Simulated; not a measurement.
C4H11NSi (SMILES CC=C(N)[SiH2]C)

Input file:

```
crystal:
  periodic: [false, false, false]
  atoms:
    - { symbol: C, position_ang: [-1.2657, -1.6094, -1.7165] }
    - { symbol: C, position_ang: [-1.002, -0.7119, -0.5424] }
    - { symbol: C, position_ang: [-1.26613, 0.57756, -0.50305] }
    - { symbol: "N", position_ang: [-1.86802, 1.3948, -1.56736] }
    - { symbol: Si, position_ang: [-0.87687, 1.60127, 1.07432] }
    - { symbol: C, position_ang: [-2.27798, 1.4939, 2.30496] }
    - { symbol: H, position_ang: [-1.9362, -2.3898, -1.4216] }
    - { symbol: H, position_ang: [-1.8091, -0.9524, -2.4832] }
    - { symbol: H, position_ang: [-0.4243, -1.9667, -2.169] }
    - { symbol: H, position_ang: [-0.54199, -1.17258, 0.3405] }
    - { symbol: H, position_ang: [-1.6912, 0.90106, -2.4501] }
    - { symbol: H, position_ang: [-1.5497, 2.34068, -1.56366] }
    - { symbol: H, position_ang: [-0.63851, 2.97585, 0.72025] }
    - { symbol: H, position_ang: [0.40106, 1.06131, 1.71343] }
    - { symbol: H, position_ang: [-2.4398, 0.45725, 2.57756] }
    - { symbol: H, position_ang: [-3.20186, 1.90369, 1.89461] }
    - { symbol: H, position_ang: [-2.07504, 2.078, 3.21926] }
basis:
  gaussian: { orbitals: def2-SVP }
hamiltonian:
  xc: blyp
  dispersion: d4
relax:
  f_tol: 0.015
  max_steps: 40
output:
  orbitals: {}
```

Run with:

```sh
dft run input.yaml --threads 2 --pin off --max-ram 3072MiB --backend cpu --events-out ev --progress --plain --runs-dir out
```

The fields are those of the run's last geometry, not of the input's.

Method: RKS BLYP-D4/def2-SVP.

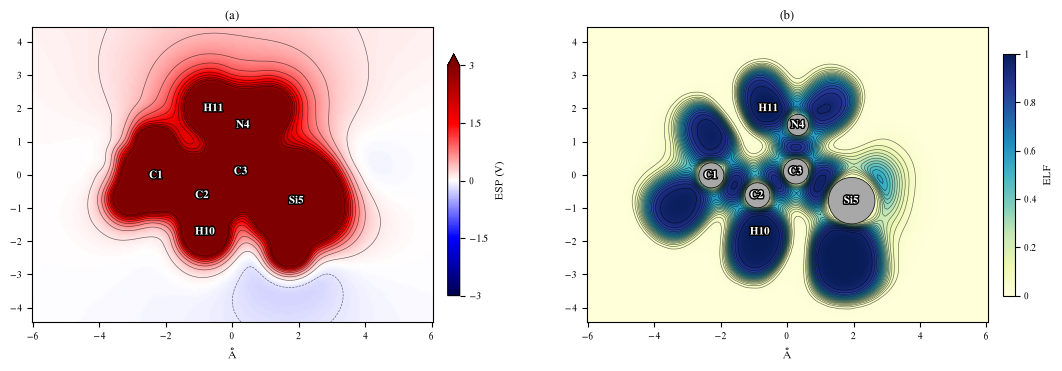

Figure 1. (a) molecular electrostatic potential; (b) electron localisation function on the plane of atoms C2, C3 and Si5. Grey discs cover the atomic cores in the ELF map.

Q: Interpret the plot.

A: The section cuts through C, N, Si and H sites.
C–C (1.37 Å): the ELF peaks at about 0.95 between the atoms; a covalent bond.
C–N (1.41 Å): the ELF peaks at about 0.90 between the atoms, as expected for localised, covalent bonding.
C–Si (1.89 Å): the ELF peaks at about 0.95 between the atoms; localised, covalent bonding.
N–H (1.03 Å): the ELF climbs to about 1 towards the hydrogen, as it does in any bond to H (a covalent bond by its length).
C–C (1.51 Å): the ELF peaks at about 0.95 between the atoms, as expected for a covalent bond.
The potential has no marked negative region in this plane.

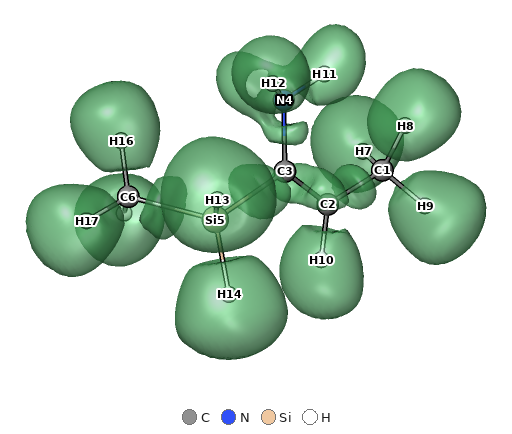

Figure 2. Isosurface of the electron localisation function at 0.8 (green), seen at a tilt. Only the valence region is drawn (cores and ρ < 0.01 e/Å³ removed).

Q: Describe the localisation domains.

A: The surface consists of two regions between bonded C–C atoms (shared pairs), two regions between bonded C–Si atoms (shared pairs), nine regions around hydrogen nuclei and one joined region spread over several atoms (H, N), in which their bonds and any lone pairs are merged.

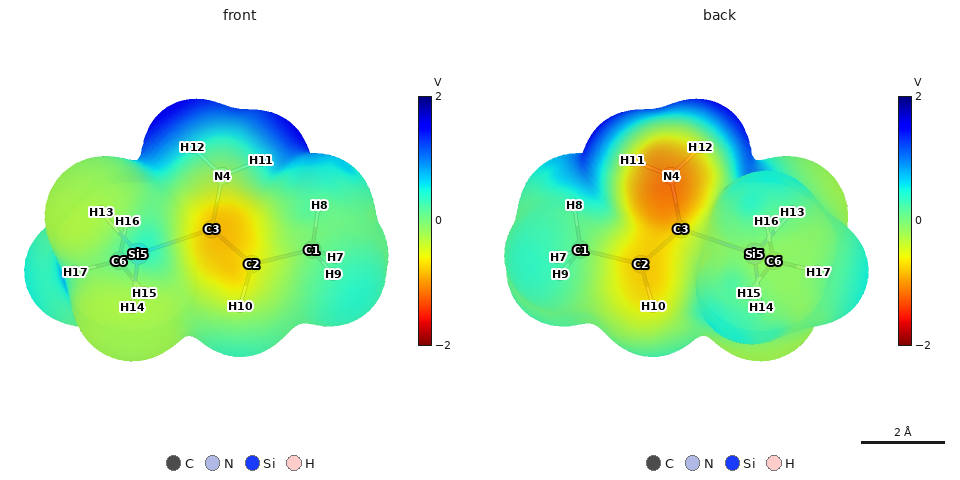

Figure 3. The molecular electrostatic potential painted on the density surface at 0.002 e/bohr³, seen from the front and from behind; the colour scale runs from red (negative) to blue (positive).

Q: Where is the surface potential most negative and most positive?

A: The most negative region (about −1.2 V) lies over N4, the most positive (about +1.5 V) over H11 and H12. N4 is a likely acceptor of a hydrogen bond.

Run time: the BLYP-D4/def2-SVP relaxation behind this (17 atoms in its input) took 42 s of wall time on 2 threads of Intel Xeon Platinum 8488C (Sapphire Rapids), with a peak memory of 0.21 GiB. The host was shared with other jobs. The program was a development build.
